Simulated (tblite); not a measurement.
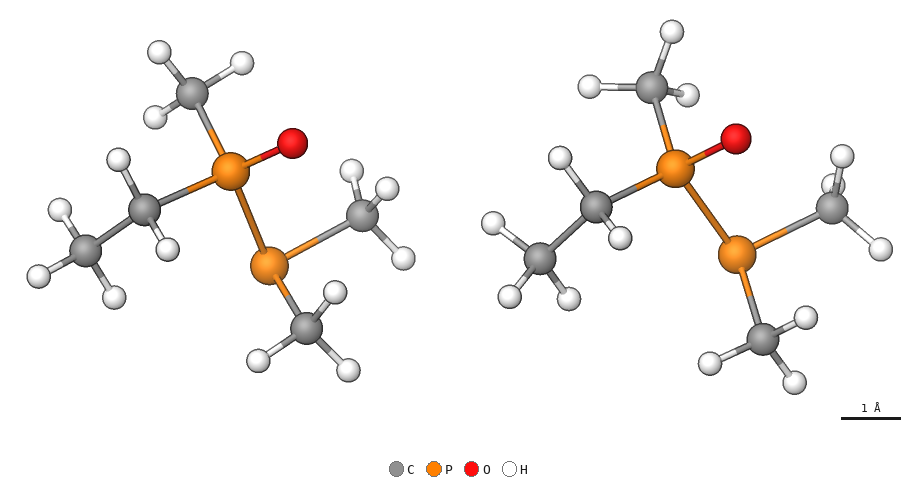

Two geometries of C5H14OP2, drawn at one scale. One is the start of a relaxation, the other its converged end. Style: ball-and-stick. Shown at a tilt.

Level of theory: GFN2-xTB geometry optimisation, gas phase (tblite 0.8.0). 

Which geometry has the lower energy?

The left one is the relaxed one. The energy falls by 26.0 kcal/mol in 118 geometry steps. The largest move after the best rigid fit is that of an H atom, 1.02 Å. Largest moves by element: H 1.02 Å, P 0.29 Å, O 0.26 Å, C 0.26 Å. Among the contacts that change: C–P 1.770 → 1.845 Å, P–P 2.162 → 2.223 Å, O–P 1.521 → 1.476 Å, C–H 1.130 → 1.088 Å. Among the angles between lasting bonds that change: P–P–C 108.3° → 93.3°, P–P–C 105.7° → 93.3°, C–P–C 115.5° → 105.1°. Groups turn about C–P by about 55°, C–P by about 35°.

The GFN2-xTB geometry optimisation behind this (22 atoms in its input) took 1.1 s on one thread of Arm Neoverse V1, with a peak memory of 0.18 GiB. The host was shared with other jobs, which can slow a run.
